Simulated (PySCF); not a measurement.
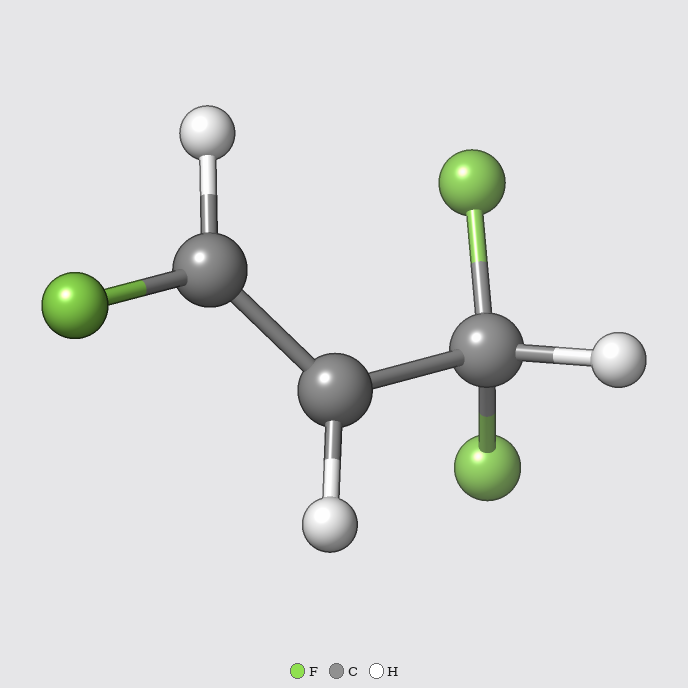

A ball-and-stick model of a molecule.

Computed geometry: PBE0-D3(BJ)/def2-SVP optimisation. No frequency run is at hand to confirm it as a minimum.

Identify the structure.

The molecule is C₃H₃F₃. SMILES: `F/C=C/C(F)F`. It has no ring. Among its groups: alkene, C–F bond. The point group is C1. Coordination: 2 C trigonal planar; 1 C tetrahedral.

The parts below concern this one geometry. Atoms keep their numbers from picture to picture.

## Electronic properties

No frequency run is at hand to confirm it as a minimum. Properties computed with B97-2/pcJ-1, gas phase (PySCF 2.14.0).

Predict the main results.

- dipole moment: 1.42 D
- HOMO energy (Kohn–Sham orbital): −7.89 eV
- LUMO energy (Kohn–Sham orbital): −0.39 eV
- HOMO–LUMO gap: 7.50 eV

## Spin–spin coupling

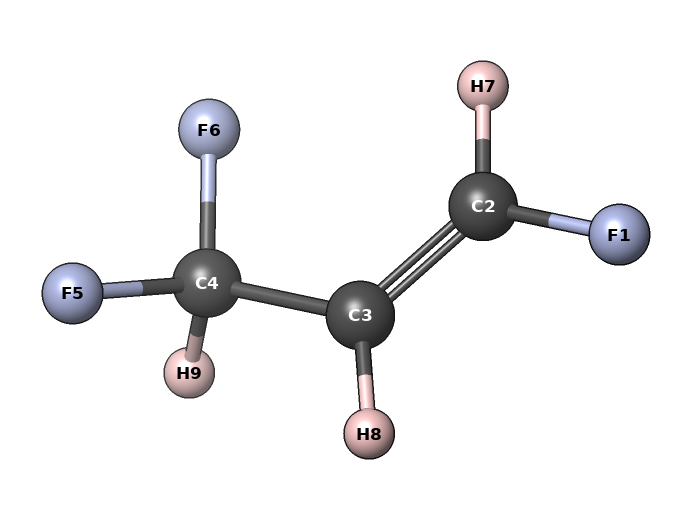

No frequency run is at hand to confirm it as a minimum. Properties computed with CAM-B3LYP/pcJ-1 indirect spin-spin coupling, non-relativistic, gas phase (PySCF 2.14.0). Isotopes: 13C, 19F, 1H.

Give the spin–spin coupling constants of these pairs, with the number of bonds between them: C3/C4, C4/F5, C4/H9, C4/F6, F1/C3, F1/H7, C2/C4, F5/F6, F5/H9, F6/H9, F1/C4, C2/F6, F6/H8.

| pair | bonds apart | J (Hz) |
| --- | --- | --- |
| C3, C4 | 1 | 64.6 |
| C4, F5 | 1 | −287.8 |
| C4, H9 | 1 | 187.7 |
| C4, F6 | 1 | −284.9 |
| F1, C3 | 2 | 15.1 |
| F1, H7 | 2 | 86.1 |
| C2, C4 | 2 | 4.5 |
| F5, F6 | 2 | 272.9 |
| F5, H9 | 2 | 61.6 |
| F6, H9 | 2 | 62.9 |
| F1, C4 | 3 | 13.4 |
| C2, F6 | 3 | 18.6 |
| F6, H8 | 3 | 22.2 |

Density functionals are unreliable for couplings to fluorine, so those rows may be far off.

## Core levels

No frequency run is at hand to confirm it as a minimum. Method: delta-SCF UKS SCAN, def2-TZVP on the ionised atom, pcseg-1 elsewhere, spin-free X2C (PySCF 2.14.0).

Give the core-electron binding energies (to vacuum) of F1 1s, C2 1s, C3 1s, C4 1s, F5 1s.

```tsv
atom	level	binding energy (eV)
F1	1s	694.5
C2	1s	294.0
C3	1s	291.8
C4	1s	296.5
F5	1s	694.0
```

Timing: 4 timed runs behind this (inputs of 9 atoms) took 25 to 43 s of wall time each, on one thread of Intel Xeon Platinum 8259CL. Among them: B97-2/pcJ-1 indirect spin-spin coupling, 33 s; PBE0-D3(BJ)/def2-SVP geometry optimisation, 38 s; CAM-B3LYP/pcJ-1 indirect spin-spin coupling, 43 s. This isn't a like-for-like benchmark. The hosts were shared with other jobs, which can slow a run.
